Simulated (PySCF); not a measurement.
System: C$_{2}$H$_{9}$BO$_{3}$Si$_{2}$.

| atom | x (Å) | y (Å) | z (Å) |
| --- | --- | --- | --- |
| O | 2.1755 | 1.4956 | 1.0883 |
| B | 2.1862 | 0.3769 | 0.3140 |
| O | 3.2478 | -0.4646 | 0.3438 |
| Si | 0.5071 | 0.0955 | -0.7829 |
| C | -0.6242 | -1.3689 | -0.3314 |
| C | -1.4894 | -0.9190 | 0.8662 |
| Si | -1.8482 | 0.9220 | 0.6107 |
| O | -0.4499 | 1.3902 | -0.1977 |
| H | 1.3484 | 1.9815 | 0.9508 |
| H | 3.9333 | -0.1473 | 0.9468 |
| H | 0.6700 | 0.2159 | -2.2654 |
| H | -0.0628 | -2.2922 | -0.1156 |
| H | -1.2621 | -1.5851 | -1.2055 |
| H | -2.3941 | -1.5365 | 0.9863 |
| H | -0.9178 | -1.0157 | 1.8063 |
| H | -3.0553 | 1.1690 | -0.2357 |
| H | -1.9816 | 1.6945 | 1.8811 |

Geometry: PBE0-D3(BJ)/def2-SVP.

The calculation used PBE0/pcSseg-1, SCF density, gas phase, non-relativistic in PySCF.

Question: Predict the electron density and electron localisation function between the atoms.

Answer: B–O (1.35 Å): the density is about 2.2 e/Å³ at the midpoint; the ELF peaks at about 0.90 between the atoms; a polar covalent bond.
Si–B (2.03 Å): ρ is about 0.81 e/Å³ halfway; the ELF peaks at about 1 between the atoms: a shared electron pair.
O–H (0.97 Å): the density is about 3.7 e/Å³ at the midpoint; the ELF climbs to about 1 towards the hydrogen, as it does in any bond to H (an ordinary covalent bond to hydrogen).

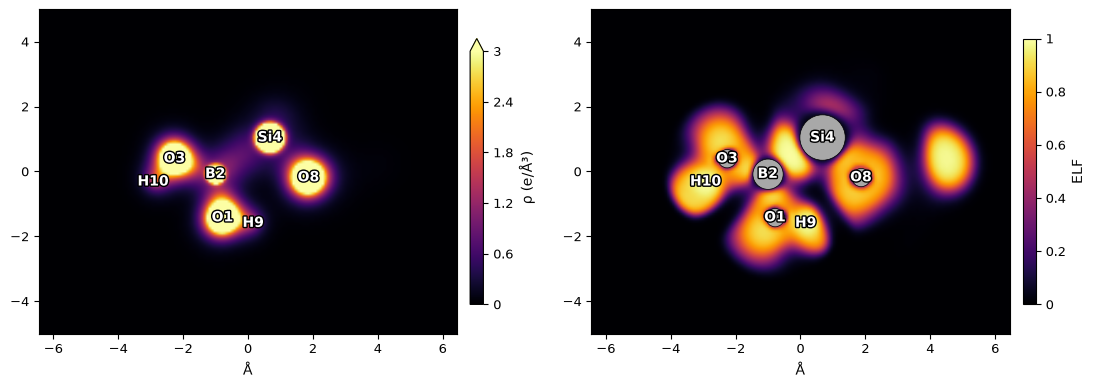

Computed electron density and electron localisation function on the plane of atoms B2, Si4 and O8, in this order. Grey discs cover the atomic cores in the ELF map. 

Run time: the PBE0/pcSseg-1 NMR shielding run behind this (17 atoms in its input) took 36 s (wall time) on one thread of Arm Neoverse V2, with a peak memory of 0.98 GiB. The host was shared with other jobs.
